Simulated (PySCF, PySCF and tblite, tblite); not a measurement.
**C7H8O2: a path driven as rotation about a bond, and NMR exchange**

How fast is rotation about a bond in C7H8O2 (`C=C(C=C1CC1)OC=O`), and when do the exchanging lines merge?

Programs: PySCF 2.14.0 with density-fitted response routines of our own, and tblite 0.8.0. All values are computed, except where a source is named. Atoms count from 0 throughout.

## (1) The molecule as given

17 atoms, charge 0, multiplicity 1; geometry from: force field or distance geometry start.

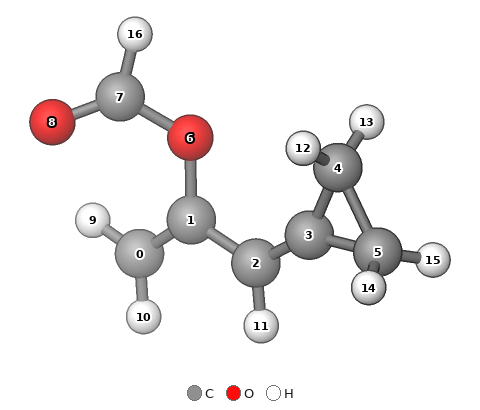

The starting geometry (carbon grey, oxygen red, hydrogen white), atoms numbered.

## (2) GFN2-xTB relaxation, start minimum

The job: settings as JSON, then the geometry in Å.

```
{"job": {"xc": "GFN2-xTB", "basis": "xTB", "kind": "relax"}, "charge": 0, "multiplicity": 1}
C      2.012200    -0.470900    -1.487600
C      1.011500    -0.292400    -0.604300
C     -0.337300    -0.044600    -1.014800
C     -1.379100     0.142400    -0.225700
C     -1.857800     0.198300     1.114700
C     -2.768800     0.389100    -0.154600
O      1.181100    -0.432200     0.797900
C      2.327900    -0.013400     1.423800
O      3.294200     0.549700     0.942100
H      3.014000    -0.703000    -1.177900
H      1.828300    -0.381300    -2.555900
H     -0.526300     0.011200    -2.088300
H     -1.596800     1.077400     1.692400
H     -1.920500    -0.732800     1.647800
H     -3.096400     1.398600    -0.394700
H     -3.430000    -0.416500    -0.416200
H      2.236600    -0.267700     2.491400
```

Started as:

```
OMP_NUM_THREADS=1 python ens_run.py task.json out
```

One launch serves the whole session.

Output:

```text
step      E/eV     max force
  0    -737.48293    2.756
  1    -737.58933    2.418
  2    -737.67119    0.662
  3    -737.69070    0.459
  4    -737.70675    0.349
  5    -737.72282    0.336
  6    -737.73658    0.383
  7    -737.74470    0.250
  8    -737.74782    0.178
  9    -737.74966    0.146
 10    -737.75147    0.102
 11    -737.75274    0.076
 12    -737.75377    0.071
 13    -737.75435    0.059
 14    -737.75473    0.048
 15    -737.75510    0.050
 16    -737.75552    0.045
 17    -737.75594    0.047
 18    -737.75625    0.046
 19    -737.75647    0.043
 20    -737.75667    0.034
 21    -737.75685    0.035
 22    -737.75700    0.026
 23    -737.75713    0.032
 24    -737.75729    0.030
 25    -737.75749    0.035
 26    -737.75771    0.040
 27    -737.75793    0.044
 28    -737.75814    0.042
 29    -737.75835    0.034
 30    -737.75854    0.033
 31    -737.75871    0.034
 32    -737.75888    0.032
 33    -737.75907    0.036
 34    -737.75930    0.041
 35    -737.75951    0.049
 36    -737.75970    0.044
 37    -737.75988    0.037
 38    -737.76006    0.036
 39    -737.76021    0.028
 40    -737.76028    0.017
 41    -737.76033    0.020
 42    -737.76037    0.019
 43    -737.76040    0.015
 44    -737.76043    0.010
 45    -737.76044    0.008
 46    -737.76046    0.011
 47    -737.76048    0.013
 48    -737.76051    0.014
 49    -737.76053    0.011
 50    -737.76055    0.009
 51    -737.76056    0.009
 52    -737.76057    0.009
 53    -737.76059    0.008
 54    -737.76059    0.007
 55    -737.76060    0.007
 56    -737.76061    0.007
 57    -737.76062    0.010
 58    -737.76063    0.009
 59    -737.76064    0.009
 60    -737.76065    0.009
 61    -737.76066    0.012
 62    -737.76068    0.015
 63    -737.76070    0.013
 64    -737.76071    0.008
 65    -737.76072    0.008
 66    -737.76074    0.011
 67    -737.76076    0.015
 68    -737.76079    0.021
 69    -737.76083    0.024
 70    -737.76087    0.021
 71    -737.76089    0.026
 72    -737.76092    0.018
 73    -737.76095    0.016
 74    -737.76097    0.014
 75    -737.76100    0.015
 76    -737.76103    0.018
 77    -737.76106    0.016
 78    -737.76110    0.013
 79    -737.76112    0.013
 80    -737.76113    0.014
 81    -737.76115    0.013
 82    -737.76116    0.010
 83    -737.76117    0.020
 84    -737.76118    0.009
 85    -737.76119    0.009
 86    -737.76120    0.010
 87    -737.76121    0.009
 88    -737.76122    0.007
 89    -737.76123    0.009
 90    -737.76124    0.009
 91    -737.76126    0.008
 92    -737.76126    0.008
 93    -737.76127    0.006
 94    -737.76128    0.005
 95    -737.76128    0.005
 96    -737.76128    0.005
 97    -737.76128    0.003
 98    -737.76129    0.004
 99    -737.76129    0.008
100    -737.76130    0.009
101    -737.76130    0.007
102    -737.76131    0.007
103    -737.76131    0.007
104    -737.76132    0.007
105    -737.76132    0.008
106    -737.76133    0.005
107    -737.76133    0.003
108    -737.76133    0.003
```

Relaxing gained 0.278 eV and moved the atoms by 0.11 Å on average (rms).

## (3) Relaxed scan, rotation

The job: settings as JSON, then the geometry in Å.

```
{"job": {"xc": "GFN2-xTB", "basis": "xTB", "coordinate": [["t", [8, 7, 6, 1], 0.5], ["t", [16, 7, 6, 1], 0.5]], "kind": "drive"}, "charge": 0, "multiplicity": 1}
C      2.075630    -0.483177    -1.498719
C      1.047238    -0.349073    -0.665851
C     -0.317205    -0.071464    -1.093514
C     -1.321944     0.122460    -0.261848
C     -1.812503     0.210684     1.112252
C     -2.742650     0.408287    -0.069194
O      1.168884    -0.511172     0.719809
C      2.192715    -0.007221     1.385670
O      3.107208     0.636660     0.968370
H      3.072206    -0.688422    -1.154463
H      1.932082    -0.370372    -2.557348
H     -0.468536    -0.026096    -2.163156
H     -1.539624     1.073216     1.704182
H     -1.894720    -0.698420     1.690800
H     -3.103914     1.404887    -0.281338
H     -3.461637    -0.366314    -0.296601
H      2.059772    -0.272434     2.451037
```

Output:

```text
point  coordinate     E/eV
  0    -74.900     -737.73109
  1    -60.300     -737.64879
  2    -45.500     -737.53551
  3    -30.400     -737.40687
  4    -15.000     -737.30626
  5      0.700     -737.26687
  6     16.300     -737.30504
  7     31.500     -737.39404
  8     46.500     -737.49863
  9     61.200     -737.58077
 10     75.900     -737.63423
 11     90.500     -737.63888
```

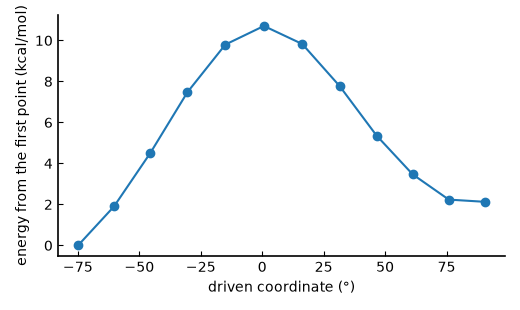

Energy along the scan.

## (4) Nudged elastic band, leg 1

The job, as its differences from that of step 3:

```diff
@@ -1,2 +1,2 @@
-{"job": {"xc": "GFN2-xTB", "basis": "xTB", "coordinate": [["t", [8, 7, 6, 1], 0.5], ["t", [16, 7, 6, 1], 0.5]], "kind": "drive"}, "charge": 0, "multiplicity": 1}
+{"job": {"xc": "GFN2-xTB", "basis": "xTB", "kind": "neb"}, "charge": 0, "multiplicity": 1}
 C      2.075630    -0.483177    -1.498719
```

Output:

```text
image   E - E0 / eV
  0       0.0000
  1       0.1359
  2       0.4936
  3       0.4051
  4       0.2138
  5       0.1273
  6       0.1147
```

Hardware: 1 thread of Intel Xeon at 2.80GHz, shared host.

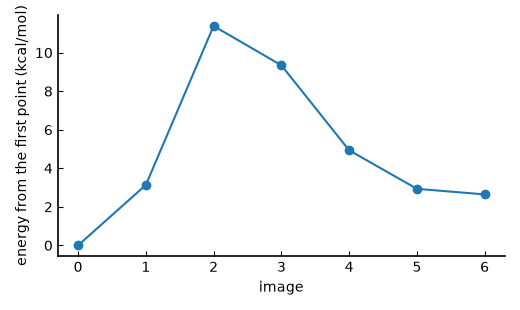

Energy along the band.

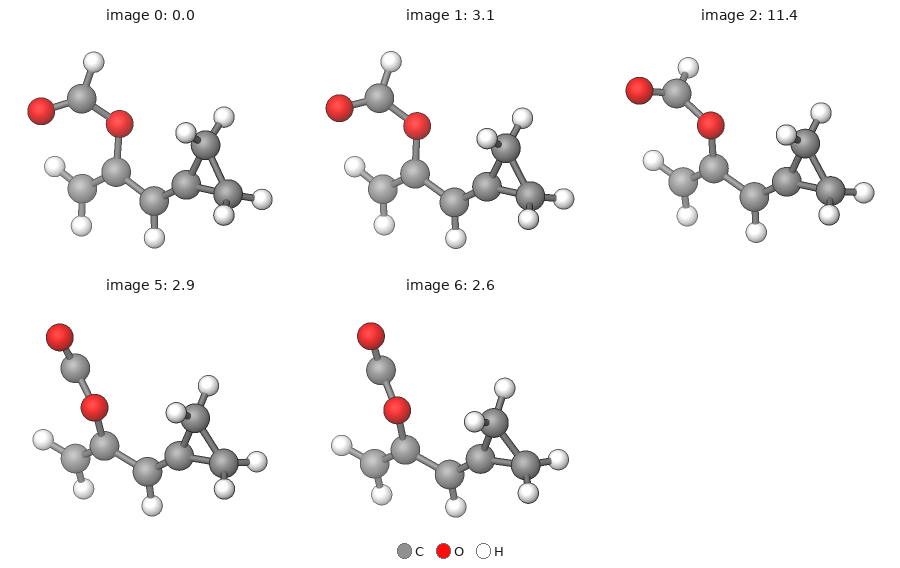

Images along the band, with energies in kcal/mol.

## (5) Saddle search, leg 1

The job: settings as JSON, then the geometry in Å.

```
{"job": {"xc": "GFN2-xTB", "basis": "xTB", "kind": "saddle"}, "charge": 0, "multiplicity": 1}
C      2.047340    -0.500672    -1.413373
C      1.026318    -0.181392    -0.619361
C     -0.350131    -0.054500    -1.079870
C     -1.371831     0.153809    -0.273688
C     -1.874759     0.331725     1.086795
C     -2.810887     0.348361    -0.106044
O      1.164491     0.056694     0.735396
C      2.356649    -0.054458     1.356088
O      3.116417     0.841149     1.531156
H      3.056724    -0.579003    -1.049866
H      1.885231    -0.679962    -2.459063
H     -0.491833    -0.138447    -2.148209
H     -1.667168     1.260346     1.598487
H     -1.890931    -0.525798     1.744699
H     -3.243248     1.291359    -0.409950
H     -3.468960    -0.495382    -0.260146
H      2.516578    -1.073827     1.766948
```

Output:

```text
step      E/eV     max force
  0    -737.26774   0.0203
  1    -737.26993   0.0973
  2    -737.26893   0.0132
  3    -737.26999   0.0451
  4    -737.26944   0.0071
  5    -737.26999   0.0118
  6    -737.27034   0.0045
  7    -737.27050   0.0132
  8    -737.27051   0.0014
lowest wavenumbers (cm-1): -264.8 53.8 70.8 93.8 169.5 191.1
```

Point group C1; 1 imaginary mode, 265i cm⁻¹, carried by H16, O8, O6, C7. Steps downhill from it reached both ends.

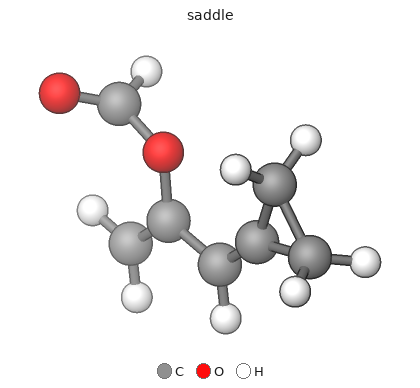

The saddle point.

## (6) Shieldings, start: PBE0/pcSseg-1 in water

The job: settings as JSON, then the geometry in Å.

```
{"job": {"kind": "nmr", "xc": "PBE0", "basis": "pcSseg-1", "solvent": "water", "pop": false}, "charge": 0, "multiplicity": 1}
C      2.075630    -0.483177    -1.498719
C      1.047238    -0.349073    -0.665851
C     -0.317205    -0.071464    -1.093514
C     -1.321944     0.122460    -0.261848
C     -1.812503     0.210684     1.112252
C     -2.742650     0.408287    -0.069194
O      1.168884    -0.511172     0.719809
C      2.192715    -0.007221     1.385670
O      3.107208     0.636660     0.968370
H      3.072206    -0.688422    -1.154463
H      1.932082    -0.370372    -2.557348
H     -0.468536    -0.026096    -2.163156
H     -1.539624     1.073216     1.704182
H     -1.894720    -0.698420     1.690800
H     -3.103914     1.404887    -0.281338
H     -3.461637    -0.366314    -0.296601
H      2.059772    -0.272434     2.451037
```

Output:

```text
coarse grid: 14736 points
cycle   1  E = -421.1794544689  dE =  1.708e+00  |g| = 8.645e-01  |ddm| = 3.907e+00
cycle   2  E = -420.9410674908  dE =  2.384e-01  |g| = 1.430e+00  |ddm| = 1.317e+00
cycle   3  E = -421.3143398509  dE = -3.733e-01  |g| = 2.238e-01  |ddm| = 8.960e-01
cycle   4  E = -421.3230786603  dE = -8.739e-03  |g| = 7.267e-02  |ddm| = 1.871e-01
cycle   5  E = -421.3238806164  dE = -8.020e-04  |g| = 1.981e-02  |ddm| = 4.738e-02
cycle   6  E = -421.3239620841  dE = -8.147e-05  |g| = 4.732e-03  |ddm| = 1.629e-02
cycle   7  E = -421.3239663046  dE = -4.221e-06  |g| = 1.932e-03  |ddm| = 4.756e-03
final grid: 143848 points
cycle   8  E = -421.3988952329  dE = -3.064e-05  |g| = 1.305e-02  |ddm| = 3.999e-02
cycle   9  E = -421.3988624336  dE =  3.280e-05  |g| = 1.898e-02  |ddm| = 1.856e-02
cycle  10  E = -421.3989268704  dE = -6.444e-05  |g| = 1.685e-03  |ddm| = 1.093e-02
cycle  11  E = -421.3989274767  dE = -6.063e-07  |g| = 3.352e-04  |ddm| = 1.363e-03
cycle  12  E = -421.3989274911  dE = -1.445e-08  |g| = 1.790e-04  |ddm| = 3.250e-04
cycle  13  E = -421.3989274968  dE = -5.704e-09  |g| = 4.035e-05  |ddm| = 1.415e-04
cycle  14  E = -421.3989274971  dE = -3.304e-10  |g| = 1.385e-05  |ddm| = 3.858e-05
converged SCF energy = -421.3989274971

GIAO shielding tensors (ppm)
atom      isotropic    diamagn.    paramagn.     s11        s22        s33       span
  0 C       75.399     255.055    -179.656    -22.019     86.246    161.971    183.990
  1 C       28.393     254.766    -226.373    -80.146     68.105     97.220    177.366
  2 C       66.503     256.396    -189.893    -22.435     80.757    141.186    163.621
  3 C       47.801     256.845    -209.043    -38.574    -21.453    203.431    242.005
  4 C      180.169     251.915     -71.746    151.969    169.869    218.670     66.701
  5 C      183.783     257.839     -74.057    157.485    169.387    224.476     66.991
  6 O       83.635     406.174    -322.539    -81.630    117.041    215.494    297.124
  7 C       20.209     246.431    -226.223    -84.439     69.122     75.943    160.381
  8 O      -83.250     401.436    -484.686   -389.637   -172.808    312.695    702.332
  9 H       26.048      30.960      -4.911     22.750     24.770     30.624      7.874
 10 H       25.948      31.147      -5.199     23.430     24.938     29.477      6.047
 11 H       24.906      32.463      -7.557     21.636     24.675     28.409      6.773
 12 H       30.260      30.884      -0.624     25.396     26.805     38.579     13.184
 13 H       30.173      30.450      -0.277     25.421     26.593     38.506     13.085
 14 H       30.415      30.363       0.052     25.316     26.305     39.623     14.307
 15 H       30.390      30.036       0.354     25.312     26.227     39.631     14.320
 16 H       23.230      27.349      -4.119     18.485     24.257     26.948      8.463
```

Wall time 27 s (1 thread of Intel Xeon at 2.80GHz, shared host); peak memory 0.97 GiB.

This run: HOMO -6.76 eV, LUMO -0.98 eV; dipole 3.04 D.

## (7) Shieldings, saddle of leg 1: PBE0/pcSseg-1 in water

The job: settings as JSON, then the geometry in Å.

```
{"job": {"kind": "nmr", "xc": "PBE0", "basis": "pcSseg-1", "solvent": "water", "pop": false}, "charge": 0, "multiplicity": 1}
C      2.055275    -0.439317    -1.417638
C      1.022925    -0.202232    -0.609337
C     -0.356461    -0.104201    -1.066676
C     -1.377229     0.134751    -0.267768
C     -1.877537     0.391141     1.080913
C     -2.816310     0.337419    -0.108766
O      1.155052    -0.034783     0.756660
C      2.359538    -0.116042     1.359292
O      3.075157     0.806838     1.572700
H      3.067179    -0.495916    -1.057140
H      1.900853    -0.565629    -2.472051
H     -0.501198    -0.236137    -2.129831
H     -1.667820     1.349218     1.534398
H     -1.892444    -0.424335     1.789966
H     -3.251137     1.260089    -0.466772
H     -3.473633    -0.514831    -0.210881
H      2.577789    -1.146033     1.712930
```

Output:

```text
coarse grid: 14736 points
cycle   1  E = -421.1584862071  dE =  1.715e+00  |g| = 8.825e-01  |ddm| = 3.914e+00
cycle   2  E = -420.9027564314  dE =  2.557e-01  |g| = 1.477e+00  |ddm| = 1.360e+00
cycle   3  E = -421.3015481433  dE = -3.988e-01  |g| = 2.107e-01  |ddm| = 9.039e-01
cycle   4  E = -421.3093899395  dE = -7.842e-03  |g| = 7.071e-02  |ddm| = 1.851e-01
cycle   5  E = -421.3101257694  dE = -7.358e-04  |g| = 2.151e-02  |ddm| = 5.070e-02
cycle   6  E = -421.3102192870  dE = -9.352e-05  |g| = 5.413e-03  |ddm| = 1.806e-02
cycle   7  E = -421.3102250569  dE = -5.770e-06  |g| = 2.155e-03  |ddm| = 5.556e-03
final grid: 143848 points
cycle   8  E = -421.3857987210  dE = -2.679e-05  |g| = 1.383e-02  |ddm| = 4.225e-02
cycle   9  E = -421.3857506999  dE =  4.802e-05  |g| = 2.152e-02  |ddm| = 2.069e-02
cycle  10  E = -421.3858342461  dE = -8.355e-05  |g| = 1.920e-03  |ddm| = 1.272e-02
cycle  11  E = -421.3858350130  dE = -7.669e-07  |g| = 3.892e-04  |ddm| = 1.464e-03
cycle  12  E = -421.3858350351  dE = -2.214e-08  |g| = 1.714e-04  |ddm| = 3.871e-04
cycle  13  E = -421.3858350405  dE = -5.386e-09  |g| = 4.337e-05  |ddm| = 1.539e-04
cycle  14  E = -421.3858350409  dE = -3.996e-10  |g| = 1.431e-05  |ddm| = 4.191e-05
converged SCF energy = -421.3858350409

GIAO shielding tensors (ppm)
atom      isotropic    diamagn.    paramagn.     s11        s22        s33       span
  0 C       92.120     257.062    -164.943     12.902    103.386    160.071    147.169
  1 C       22.993     253.092    -230.099    -85.262     61.339     92.902    178.163
  2 C       67.698     256.423    -188.725    -21.911     83.053    141.952    163.863
  3 C       46.709     256.427    -209.718    -40.930    -22.335    203.392    244.322
  4 C      180.004     251.917     -71.913    151.638    169.966    218.408     66.770
  5 C      183.665     258.053     -74.388    157.355    169.449    224.190     66.835
  6 O       95.660     409.323    -313.663     40.757    119.852    126.370     85.612
  7 C       11.387     244.955    -233.568    -95.956     55.033     75.085    171.041
  8 O     -200.941     398.679    -599.620   -556.862   -330.007    284.047    840.908
  9 H       27.324      30.559      -3.235     24.690     25.367     31.915      7.225
 10 H       26.956      31.384      -4.428     24.887     25.780     30.202      5.315
 11 H       24.948      32.252      -7.304     21.712     24.685     28.446      6.734
 12 H       30.270      30.669      -0.399     25.432     26.779     38.599     13.166
 13 H       30.256      30.564      -0.308     25.440     26.705     38.623     13.183
 14 H       30.393      30.145       0.248     25.286     26.268     39.625     14.339
 15 H       30.373      30.101       0.272     25.288     26.242     39.590     14.302
 16 H       22.749      26.700      -3.951     19.036     23.033     26.177      7.142
```

Wall time 27 s (1 thread of Intel Xeon at 2.80GHz, shared host); peak memory 0.98 GiB.

This run: HOMO -6.70 eV, LUMO -0.87 eV; dipole 3.29 D.

## (8) Shieldings, end: PBE0/pcSseg-1 in water

The job: settings as JSON, then the geometry in Å.

```
{"job": {"kind": "nmr", "xc": "PBE0", "basis": "pcSseg-1", "solvent": "water", "pop": false}, "charge": 0, "multiplicity": 1}
C      2.071147    -0.425782    -1.495594
C      1.060997    -0.082773    -0.697345
C     -0.342743    -0.150738    -1.079472
C     -1.329304     0.139884    -0.253152
C     -1.759037     0.565438     1.076321
C     -2.766138     0.264950    -0.016915
O      1.268975     0.409942     0.583330
C      2.153879    -0.163270     1.387542
O      2.421688     0.259894     2.468730
H      3.099582    -0.330690    -1.195316
H      1.883248    -0.794876    -2.486148
H     -0.538909    -0.456967    -2.097415
H     -1.593547     1.593310     1.364965
H     -1.661793    -0.129054     1.898832
H     -3.295742     1.088562    -0.474609
H     -3.357575    -0.636970     0.057708
H      2.605871    -1.086644     0.964804
```

Output:

```text
coarse grid: 14736 points
cycle   1  E = -421.1764824855  dE =  1.720e+00  |g| = 8.753e-01  |ddm| = 3.905e+00
cycle   2  E = -420.9157856788  dE =  2.607e-01  |g| = 1.477e+00  |ddm| = 1.505e+00
cycle   3  E = -421.3149778756  dE = -3.992e-01  |g| = 2.218e-01  |ddm| = 1.042e+00
cycle   4  E = -421.3236179436  dE = -8.640e-03  |g| = 7.475e-02  |ddm| = 1.950e-01
cycle   5  E = -421.3244608560  dE = -8.429e-04  |g| = 2.106e-02  |ddm| = 5.169e-02
cycle   6  E = -421.3245536871  dE = -9.283e-05  |g| = 4.754e-03  |ddm| = 1.744e-02
cycle   7  E = -421.3245578474  dE = -4.160e-06  |g| = 2.100e-03  |ddm| = 4.993e-03
final grid: 143848 points
cycle   8  E = -421.3995733836  dE = -2.998e-05  |g| = 1.360e-02  |ddm| = 3.883e-02
cycle   9  E = -421.3995338434  dE =  3.954e-05  |g| = 2.022e-02  |ddm| = 2.132e-02
cycle  10  E = -421.3996081047  dE = -7.426e-05  |g| = 1.823e-03  |ddm| = 1.296e-02
cycle  11  E = -421.3996088112  dE = -7.065e-07  |g| = 3.596e-04  |ddm| = 1.465e-03
cycle  12  E = -421.3996088289  dE = -1.766e-08  |g| = 1.793e-04  |ddm| = 3.601e-04
cycle  13  E = -421.3996088348  dE = -5.865e-09  |g| = 4.114e-05  |ddm| = 1.499e-04
cycle  14  E = -421.3996088351  dE = -3.436e-10  |g| = 1.403e-05  |ddm| = 3.997e-05
converged SCF energy = -421.3996088351

GIAO shielding tensors (ppm)
atom      isotropic    diamagn.    paramagn.     s11        s22        s33       span
  0 C       81.588     254.644    -173.057     -5.097     90.026    159.834    164.930
  1 C       23.764     253.476    -229.713    -85.995     62.697     94.588    180.583
  2 C       67.290     256.224    -188.934    -21.476     80.612    142.734    164.210
  3 C       45.527     257.061    -211.534    -41.249    -25.545    203.373    244.622
  4 C      179.943     252.287     -72.344    151.340    169.931    218.557     67.217
  5 C      183.601     257.903     -74.302    157.341    169.295    224.166     66.824
  6 O       64.583     408.466    -343.884   -133.906    118.666    208.987    342.893
  7 C       19.668     247.044    -227.376    -75.851     63.902     70.954    146.805
  8 O      -87.035     399.427    -486.462   -376.248   -181.033    296.176    672.424
  9 H       26.573      29.735      -3.162     23.820     24.700     31.199      7.378
 10 H       26.417      30.699      -4.282     24.570     25.032     29.651      5.081
 11 H       24.837      32.266      -7.429     21.560     24.595     28.357      6.796
 12 H       30.187      30.730      -0.543     25.317     26.820     38.423     13.106
 13 H       30.272      31.168      -0.896     25.326     27.047     38.443     13.116
 14 H       30.357      30.018       0.339     25.294     26.187     39.591     14.297
 15 H       30.387      30.346       0.041     25.298     26.257     39.605     14.307
 16 H       23.270      28.341      -5.071     19.703     24.559     25.548      5.844
```

Wall time 28 s (1 thread of Intel Xeon at 2.80GHz, shared host); peak memory 0.98 GiB.

This run: HOMO -6.84 eV, LUMO -1.00 eV; dipole 4.49 D.

(Part 1 of 2 ends here.)
